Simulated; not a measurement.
# Pd(100) / 1 layer LiF / Pd(100) under bias, part 2 of 2

Aim: the current through Pd(100) / 1 layer LiF / Pd(100) against voltage, with the density solved under bias.

unnamed code; plane-wave DFT, PBE+D3(BJ), PAW files; relaxation of a short slab with its lowest layers held; PAW set soft_1 (the session's first sound run).

So far. Step 2 (Relaxation of a short slab): The largest force component on a free atom ends at 0.025 eV/Å, under the tolerance of 0.03, after 7 steps.

## (3) Under bias

This step: plane-wave DFT, PBE, PAW files; density and current solved under bias between two reservoirs (Landauer), middle relaxed in a short slab, bulk layers laid on; PAW set soft_1.

System of this step: Pd(100) / 1 layer LiF / Pd(100). The cell holds 27 atoms: 25 Pd, 1 F and 1 Li. Cell: a = 2.751 Å, b = 2.751 Å, c = 63.874 Å, α = 90.0°, β = 90.0°, γ = 90.0°. It derives from LiF and Pd. Regions: left lead, 13 atoms (13 Pd); barrier, 2 atoms (1 F and 1 Li); right lead, 12 atoms (12 Pd). Vacuum lies along c.

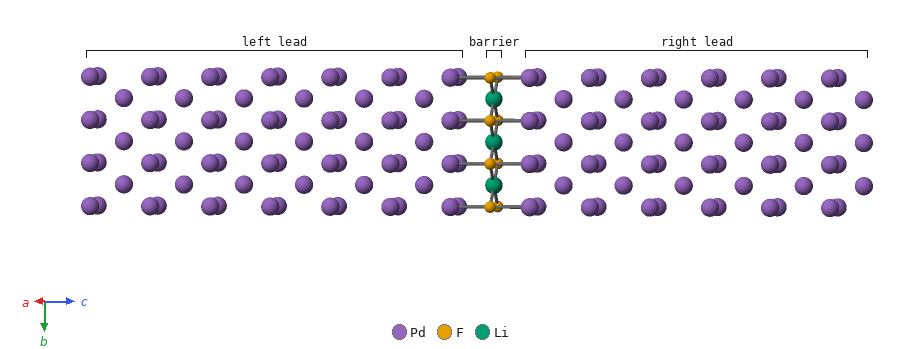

The cell of this step (palladium purple, fluorine orange, lithium teal). 1×3×1 cells are drawn. Some periodic images of atoms are drawn too.

The input, input.yaml:

```yaml
crystal:
  lattice:
    - [2.7505039575, 0.0, 0.0]
    - [0.0, 2.7505039575, 0.0]
    - [0.0, 0.0, 63.8736297358]
  atoms:
    - { symbol: Pd, position: [0.0, 0.0, 0.1095913921] }
    - { symbol: Pd, position: [0.5, 0.5, 0.1400405776] }
    - { symbol: Pd, position: [0.0, 0.0, 0.1704897631] }
    - { symbol: Pd, position: [0.5, 0.5, 0.2009389486] }
    - { symbol: Pd, position: [0.0, 0.0, 0.2313881341] }
    - { symbol: Pd, position: [0.5, 0.5, 0.2618373196] }
    - { symbol: Pd, position: [0.0, 0.0, 0.292286505] }
    - { symbol: Pd, position: [0.5, 0.5, 0.3227356905] }
    - { symbol: Pd, position: [0.0, 0.0, 0.353184876] }
    - { symbol: Pd, position: [0.5, 0.5, 0.3836340615] }
    - { symbol: Pd, position: [0.0, 0.0, 0.414083247] }
    - { symbol: Pd, position: [0.5, 0.5, 0.4445189823] }
    - { symbol: Pd, position: [0.0, 0.0, 0.4750219747] }
    - { symbol: F, position: [0.0, 0.0, 0.5152196028] }
    - { symbol: Li, position: [0.5, 0.5, 0.5152257931] }
    - { symbol: Pd, position: [0.0, 0.0, 0.5553739973] }
    - { symbol: Pd, position: [0.5, 0.5, 0.585916753] }
    - { symbol: Pd, position: [0.0, 0.0, 0.6163659385] }
    - { symbol: Pd, position: [0.5, 0.5, 0.646815124] }
    - { symbol: Pd, position: [0.0, 0.0, 0.6772643095] }
    - { symbol: Pd, position: [0.5, 0.5, 0.707713495] }
    - { symbol: Pd, position: [0.0, 0.0, 0.7381626804] }
    - { symbol: Pd, position: [0.5, 0.5, 0.7686118659] }
    - { symbol: Pd, position: [0.0, 0.0, 0.7990610514] }
    - { symbol: Pd, position: [0.5, 0.5, 0.8295102369] }
    - { symbol: Pd, position: [0.0, 0.0, 0.8599594224] }
    - { symbol: Pd, position: [0.5, 0.5, 0.8904086079] }
kpoints:
  mp_grid: { grid: [7, 7, 1] }
hamiltonian:
  xc: pbe
  pseudopotentials: { kind: paw, paw: { folder: soft_1 } }
scf:
  occupations: { method: fermi_dirac, width: 0.1 }
  max_iter: 80
output:
  current_voltage:
    leads: [[4, 6], [21, 23]]
    bias: [0.25, 0.5, 1.0]
    kmesh: [20, 20]
    de: 0.036
    electrode_ends: [12, 15]
  write_potential: true
  write_density: true
  volumetric_format: npy
  elf: true
```

Launch:

```sh
> dft run input.yaml --threads 4 --pin off --max-ram 15360MiB --backend cpu --events-out ev --progress --plain --runs-dir out
```

Numbers of over 12 decimals in the logs are rounded to 6 here.

Output:

```text
[...]
Crystal: 27 atoms, lattice volume = 483.221 Å³
Basis set: ecut = 420 eV, 9657 PW (Γ)
Bands: 276, of which v1, the nominal top of the filled ones, is band 230 counted from 1 (229 counted from 0)
Symmetry: 8 space group operations
[...]
k-points: 10 of 49
[...]
SCF iter   1: F=—  HF=-175364.022728 eV  |F-HF|=—  |Δ(HF+E_count)|=         —  Δρ=1.45e-1  dr2=3.05e2  ethr=3.10e-3  ⟨swp⟩=5.8  Hψ=10361  notcnv=0  defer=86
[...]
SCF iter  14: F=-175336.549276 eV  HF=-175336.549276 eV  |F-HF|=5.71e-8  |Δ(HF+E_count)|=   7.80e-9  Δρ=1.73e-6  dr2=6.03e-8  ethr=2.17e-11  ⟨swp⟩=12.9  Hψ=10989  notcnv=0
SCF 1 converged in 14 iterations: F = -175336.549276 eV  dr2 = 6.03e-8
[...]
bias +0 V, iteration  1: dr2 3.66e-1 eV, mean Fermi level 14.1738 eV
bias +0 V, iteration  2: dr2 1.56e-2 eV, mean Fermi level 14.1715 eV
bias +0 V, iteration  3: dr2 8.18e-3 eV, mean Fermi level 14.1744 eV
bias +0 V, iteration  4: dr2 1.23e-3 eV, mean Fermi level 14.1728 eV
bias +0 V, iteration  5: dr2 3.01e-4 eV, mean Fermi level 14.1737 eV
bias +0 V, iteration  6: dr2 2.38e-5 eV, mean Fermi level 14.1737 eV
bias +0 V, iteration  7: dr2 6.26e-6 eV, mean Fermi level 14.1737 eV
bias +0 V, iteration  8: dr2 2.00e-6 eV, mean Fermi level 14.1736 eV
bias +0 V, iteration  9: dr2 2.67e-7 eV, mean Fermi level 14.1736 eV
bias +0 V, iteration 10: dr2 3.80e-8 eV, mean Fermi level 14.1736 eV
bias +0.25 V, iteration  1: dr2 7.14e2 eV, mean Fermi level 14.1863 eV
bias +0.25 V, iteration  2: dr2 1.06e2 eV, mean Fermi level 14.1701 eV
bias +0.25 V, iteration  3: dr2 1.77e-1 eV, mean Fermi level 14.1708 eV
bias +0.25 V, iteration  4: dr2 2.43e-2 eV, mean Fermi level 14.1691 eV
bias +0.25 V, iteration  5: dr2 2.88e-3 eV, mean Fermi level 14.1696 eV
bias +0.25 V, iteration  6: dr2 1.64e-4 eV, mean Fermi level 14.1693 eV
bias +0.25 V, iteration  7: dr2 4.39e-5 eV, mean Fermi level 14.1694 eV
bias +0.25 V, iteration  8: dr2 2.84e-5 eV, mean Fermi level 14.1693 eV
bias +0.25 V, iteration  9: dr2 4.09e-6 eV, mean Fermi level 14.1693 eV
bias +0.25 V, iteration 10: dr2 5.11e-7 eV, mean Fermi level 14.1693 eV
bias +0.25 V, iteration 11: dr2 1.77e-7 eV, mean Fermi level 14.1693 eV
bias +0.25 V, iteration 12: dr2 2.16e-8 eV, mean Fermi level 14.1693 eV
bias +0.5 V, iteration  1: dr2 2.14e-1 eV, mean Fermi level 14.1657 eV
bias +0.5 V, iteration  2: dr2 7.42e-2 eV, mean Fermi level 14.1653 eV
bias +0.5 V, iteration  3: dr2 2.55e-2 eV, mean Fermi level 14.1658 eV
bias +0.5 V, iteration  4: dr2 4.74e-3 eV, mean Fermi level 14.1659 eV
bias +0.5 V, iteration  5: dr2 5.06e-4 eV, mean Fermi level 14.1660 eV
bias +0.5 V, iteration  6: dr2 1.41e-4 eV, mean Fermi level 14.1660 eV
bias +0.5 V, iteration  7: dr2 1.06e-5 eV, mean Fermi level 14.1660 eV
bias +0.5 V, iteration  8: dr2 6.77e-6 eV, mean Fermi level 14.1660 eV
bias +0.5 V, iteration  9: dr2 1.61e-6 eV, mean Fermi level 14.1660 eV
bias +0.5 V, iteration 10: dr2 1.24e-6 eV, mean Fermi level 14.1660 eV
bias +0.5 V, iteration 11: dr2 1.35e-7 eV, mean Fermi level 14.1660 eV
bias +0.5 V, iteration 12: dr2 5.69e-8 eV, mean Fermi level 14.1660 eV
bias +1 V, iteration  1: dr2 5.49e-1 eV, mean Fermi level 14.1626 eV
bias +1 V, iteration  2: dr2 8.34e0 eV, mean Fermi level 14.1563 eV
bias +1 V, iteration  3: dr2 3.29e-1 eV, mean Fermi level 14.1598 eV
bias +1 V, iteration  4: dr2 9.49e-3 eV, mean Fermi level 14.1599 eV
bias +1 V, iteration  5: dr2 2.20e-2 eV, mean Fermi level 14.1602 eV
bias +1 V, iteration  6: dr2 1.35e-3 eV, mean Fermi level 14.1602 eV
[...]
bias +1 V, iteration 10: dr2 2.44e-5 eV, mean Fermi level 14.1599 eV
bias +1 V, iteration 11: dr2 4.49e-4 eV, mean Fermi level 14.1599 eV
bias +1 V, iteration 12: dr2 5.95e-5 eV, mean Fermi level 14.1599 eV
bias +1 V, iteration 13: dr2 1.74e-5 eV, mean Fermi level 14.1599 eV
bias +1 V, iteration 14: dr2 3.47e-6 eV, mean Fermi level 14.1599 eV
bias +1 V, iteration 15: dr2 2.82e-6 eV, mean Fermi level 14.1599 eV
bias +1 V, iteration 16: dr2 1.56e-6 eV, mean Fermi level 14.1599 eV
bias +1 V, iteration 17: dr2 2.16e-6 eV, mean Fermi level 14.1599 eV
bias +1 V, iteration 18: dr2 5.37e-7 eV, mean Fermi level 14.1599 eV
bias +1 V, iteration 19: dr2 2.83e-7 eV, mean Fermi level 14.1599 eV
bias +1 V, iteration 20: dr2 3.17e-7 eV, mean Fermi level 14.1599 eV
bias +1 V, iteration 21: dr2 2.66e-8 eV, mean Fermi level 14.1599 eV
transmission: 251 of 2508 steps passed
transmission: 506 of 2508 steps passed
[...]
transmission: 2574 of 2574 steps passed
[...]
SCF converged after 14 iterations
Free energy (F): -175336.549276 eV
[...]
Internal energy: -175334.949045 eV  (E = F + TS)
E sigma→0 (E₀):  -175335.749160 eV
Entropy (-TS):   -1.600231 eV (-59.268 meV/atom)
Fermi energy:    14.168690 eV
[...]
--- Band table (eV; the first three rows and the last of 10) ---
  k-point 0: bands = [... 226 lower, 13.8202, 13.9132, 13.9366, 14.0173, 14.0213, 14.0213, 14.0260, 14.0688, ... 42 higher]
  k-point 1: bands = [... 226 lower, 13.6135, 13.7038, 13.7512, 13.7830, 13.8224, 13.8813, 13.8817, 13.9192, ... 42 higher]
  k-point 2: bands = [... 226 lower, 13.7472, 13.8296, 13.8967, 13.9274, 13.9446, 14.0085, 14.0276, 14.0344, ... 42 higher]
  k-point 9: bands = [... 226 lower, 14.4657, 14.4676, 14.5171, 14.5190, 16.6019, 16.6345, 17.1450, 17.2403, ... 42 higher]
--- Current–voltage curve ---
  leads      : [4, 6] from 7.00 to 30.34 and [21, 23] from 35.47 to 56.87 Å, reservoirs outside 21.85 and 43.26
  electrodes : end at 30.34 and 35.47 Å
  density    : 312 bands, filled at a thermal energy of 1.000e-1 eV; current at 300 K
  bias (V)   current (A)   every other point   every other energy   edges, levels   drop (V)   electrons moved   misfit (meV)   iterations
        +0      0.0000e0            0.0000e0             0.0000e0        0.0000e0     +0.000            0.00e0           75.8   10
     +0.25     2.9553e-6           3.0364e-6            2.9639e-6       6.7606e-8     +0.235           3.11e-3           79.2   12
      +0.5     5.8674e-6           5.7001e-6            5.8668e-6       1.0256e-7     +0.475           6.31e-3           80.4   12
        +1     1.1917e-5           1.1723e-5            1.1931e-5       3.3102e-7     +0.950           1.29e-2           80.3   21
  At 0 V the conductance is 1.3827e-5 S, 1.8277e14 S/m².
```

Run time: 26 min. Hardware: 4 threads of Arm Neoverse V1, shared host; peak memory 3.9 GiB; 83 min of CPU time.

The column dr2 measures how far the density is from self-consistency, as an energy; F and HF (Harris–Foulkes) agree once it is small.

Numbers from this step:

- free energy: -175336.5493 eV
- energy at zero smearing: -175335.7492 eV
- Fermi energy: 14.17 eV
- conductance at 0 V: 1.83e14 S/m²
- conductance at 0 V per cell: 0.1785 G₀
- current at 0.25 V: 2.96e-6 A
- voltage drop at 0.25 V: 0.2347 V
- current at 0.5 V: 5.87e-6 A
- voltage drop at 0.5 V: 0.4753 V
- current at 1 V: 1.19e-5 A
- voltage drop at 1 V: 0.9503 V
- cell area: 7.565 Å²
- I/V at the lowest positive bias, per cell: 0.1526 G₀

Cell area 7.565 Å². Current through one cell, I against bias:

```tsv
bias (V)	current through one cell, I (μA)
0.000	0
0.250	2.96
0.500	5.87
1.000	11.9
```

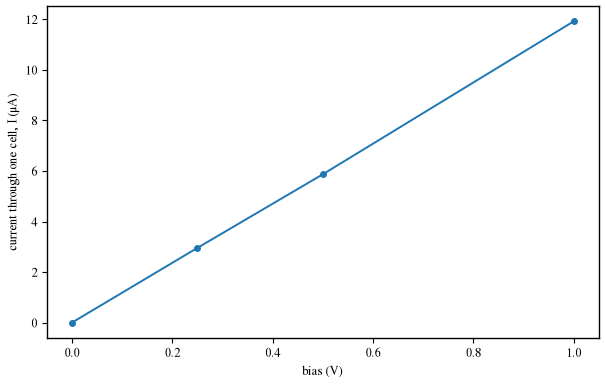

Current through one cell, I, plotted against bias.

Curves for up to five of the biases; the window between the two Fermi levels is ±V/2. Transmission per spin, zone mean against energy, zero at the mean Fermi level; read off at these points:

```tsv
energy (eV)	0 V	0.25 V	0.5 V	1 V
-0.72	-	-	-	0.223
-0.70	-	-	-	0.211
-0.60	-	-	-	0.201
-0.50	-	-	0.302	0.180
-0.47	-	-	0.324	0.152
-0.40	-	-	0.308	0.167
-0.30	-	0.327	0.252	0.161
-0.29	-	0.332	0.239	0.163
-0.20	0.366	0.259	0.166	0.175
-0.18	0.377	0.245	0.161	0.172
-0.10	0.293	0.168	0.160	0.185
0.00	0.175	0.149	0.139	0.169
0.10	0.135	0.127	0.152	0.167
0.20	0.126	0.127	0.124	0.143
0.30	-	0.123	0.122	0.135
0.40	-	-	0.119	0.125
0.50	-	-	0.116	0.117
0.60	-	-	-	0.114
0.70	-	-	-	0.111
```

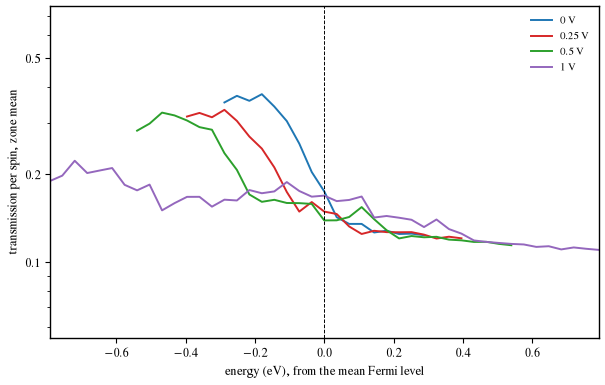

Transmission per spin, zone mean against energy.

Table of open channels of the leads at 0 V, zone mean by energy, zero at the Fermi level:

```tsv
energy (eV)	channels left	channels right
-0.288	2.31	2.31
-0.252	2.32	2.32
-0.216	2.42	2.39
-0.180	2.49	2.54
-0.144	2.38	2.44
-0.108	2.11	2.22
-0.072	1.86	1.96
-0.036	1.59	1.63
0.000	1.40	1.41
0.036	1.23	1.22
0.072	1.13	1.13
0.108	1.08	1.08
0.144	0.922	0.932
0.180	0.902	0.902
0.216	0.912	0.912
0.252	0.723	0.723
0.288	0.623	0.623
```

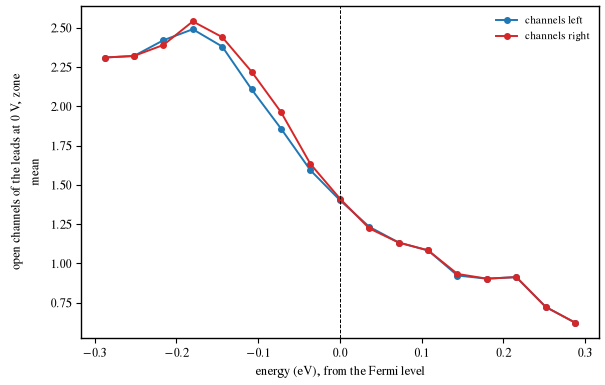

Open channels of the leads at 0 V, zone mean against energy.

Hartree potential energy less that at 0 V, planar mean against z:

```tsv
z (Å)	0.25 V (eV)	0.5 V (eV)	1 V (eV)
0	-0.0045	-0.00808	-0.00977
5	0.107	0.215	0.434
10	0.120	0.241	0.484
15	0.118	0.238	0.479
20	0.112	0.229	0.457
25	0.114	0.232	0.460
30	0.113	0.222	0.447
35	-0.111	-0.231	-0.475
40	-0.120	-0.243	-0.494
45	-0.125	-0.250	-0.502
50	-0.126	-0.251	-0.500
55	-0.129	-0.257	-0.513
60	-0.0929	-0.184	-0.360
```

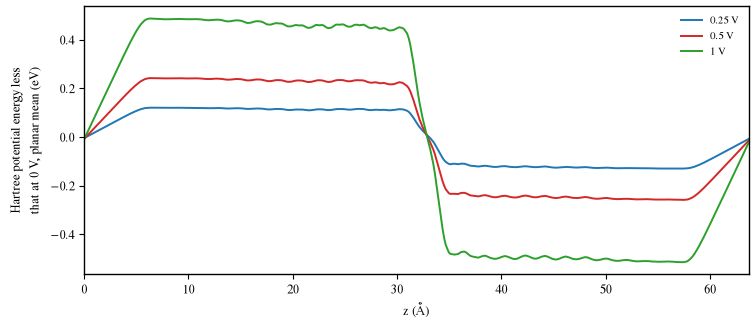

Hartree potential energy less that at 0 V, planar mean against z.

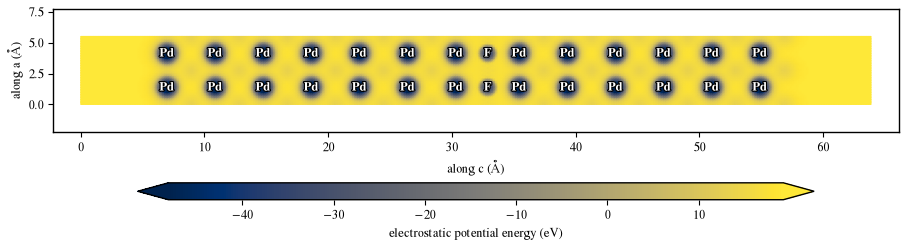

Electrostatic potential energy in the ca plane at fractional y = 0.000, with atoms of Pd and F within 0.2 Å of it. With pseudopotentials it is smooth inside the atoms' cores, unlike the true potential. The map starts off the cell's origin, so that atoms lie inside it.

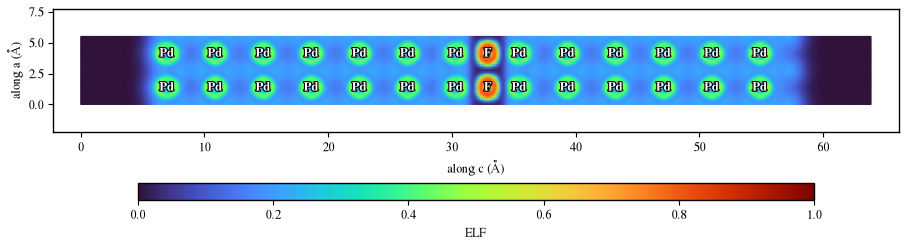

ELF in the ca plane at fractional y = 0.000, with atoms of Pd and F within 0.2 Å of it. It is the smooth field of the valence electrons, not physical close to the nuclei. The map starts off the cell's origin, so that atoms lie inside it.

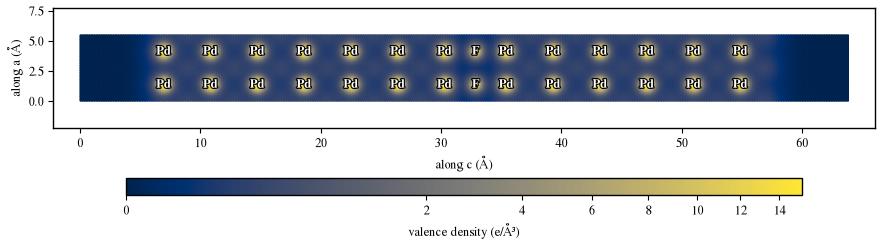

Valence density in the ca plane at fractional y = 0.000, with atoms of Pd and F within 0.2 Å of it. It is the smooth field of the valence electrons, not physical close to the nuclei. The map starts off the cell's origin, so that atoms lie inside it. The colour scale is stretched toward low values.

The biased cycles converged, and the potential of a lead differs from one period to the next by at most 80 meV, more than the few hundredths of an eV wanted.

By hand: at 1 V the transmission averages 0.155 per spin between −V/2 and V/2, so I ≈ G0 T V = 7.748×10⁻⁵ S × 0.155 × 1 V = 1.2e-5 A, against 1.2e-5 A from the program's sum.

## (4) Differences of the sweep

This step: plane-wave DFT, PBE, PAW files; density and current solved under bias between two reservoirs (Landauer), differences of the sweep; PAW set soft_1.

dI/dV by differences against bias:

```tsv
bias (V)	dI/dV by differences (G0 a cell)
0.125	0.153
0.375	0.150
0.750	0.156
```

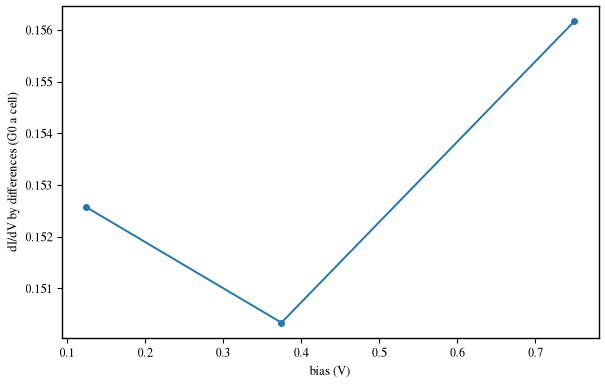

dI/dV by differences, plotted against bias.

## (5) Results

| Item | Value |
| --- | --- |
| conductance at 0 V | 1.8e14 S/m² |
| current density at 0.25 V | 3.91e13 A/m² |
| current density at 0.5 V | 7.76e13 A/m² |
| current density at 1 V | 1.58e14 A/m² |
| voltage drop at 1 V | 0.950 V |

What this shows: The junction passes 1.6e14 A/m² at 1 V and has a conductance of 1.8e14 S/m² at 0 V. With 0.18 G0 per surface cell the junction lies between tunnelling and contact. 95.0 % of the bias falls between the cuts in the two leads at 1 V, the rest at the reservoirs. I/V changes by a factor of 1.0 from 0.25 to 1 V: the curve is close to ohmic. The leads' potential fails to repeat by up to 80 meV, more than the few hundredths of an eV wanted. On every other k-point the current differs by up to 2.9 % (at 0.5 V), a sign, though no proof, that the mesh serves. So thin a layer is no tunnel barrier yet. The LiF is strained by -3.4 % in plane.

[Logs are printed without paths, hosts, clocks, repeated set-up lines and the standing remarks that a program may print on its own settings, such as how far it seeks lower states.]

[Hosts, paths, dates, database ids (printed as entryN), source tags and the programs' standing remarks are cut or masked in the printed files.]
